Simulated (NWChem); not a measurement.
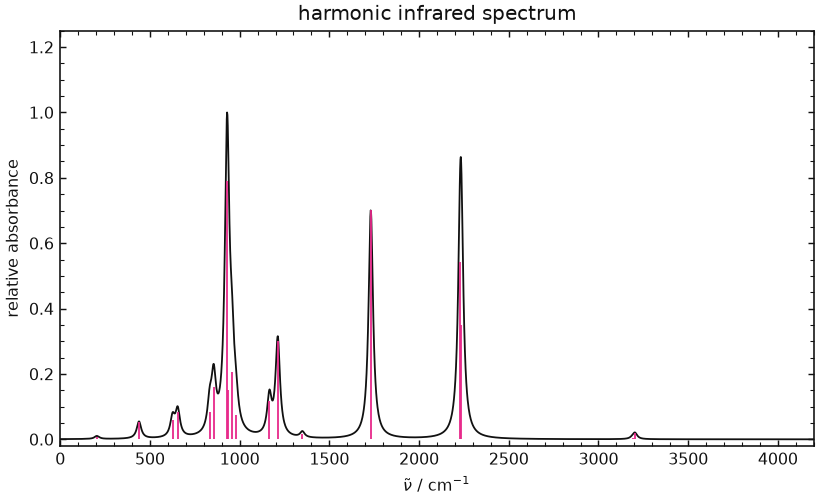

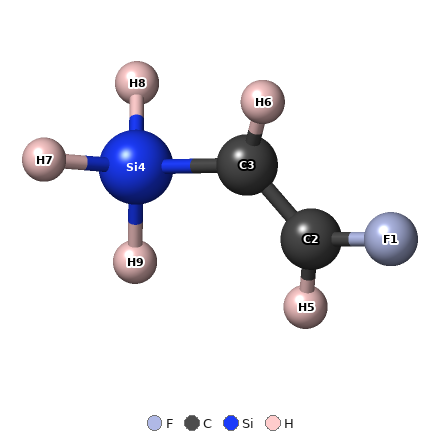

Infrared spectrum of C₂H₅FSi, SMILES F/C=C/[SiH3]. Unscaled harmonic wavenumbers and double-harmonic intensities, PBE0/def2-SVP (dispersion D3(BJ)) in NWChem, at a geometry relaxed at this level, isolated molecule. Modes within 2 cm⁻¹ of each other count as one line, with their intensities summed. Lorentzian lines of 30 cm⁻¹ full width. Close modes add up in the curve.

### Which is the highest mode?

3203.6 cm⁻¹ (5.9 km/mol).

### List the modes.

```
       cm⁻¹  km/mol
      142.5     0.1
      202.4     2.4
      211.2     0.7
      439.1    17.2
      626.4    19.7
      654.9    27.0
      833.4    27.7
      855.5    52.6
      929.7   259.3
      933.3    49.2
      957.0    67.2
      978.9    24.2
     1165.9    38.4
     1212.5    98.2
     1349.9     5.9
     1731.1   229.5
2230.2 (×2)   178.0
     2236.0   115.0
     3191.3     1.5
     3203.6     5.9
```

Note: double-zeta basis.

Timing: the NWChem run behind this (9 atoms in its input) needed 7.1 min of wall time on one thread of Intel Xeon Platinum 8259CL (Skylake/Cascade Lake). Launch command: `nwchem c2h5fsi.nw > c2h5fsi.out`. The host was shared, so the time is rough.
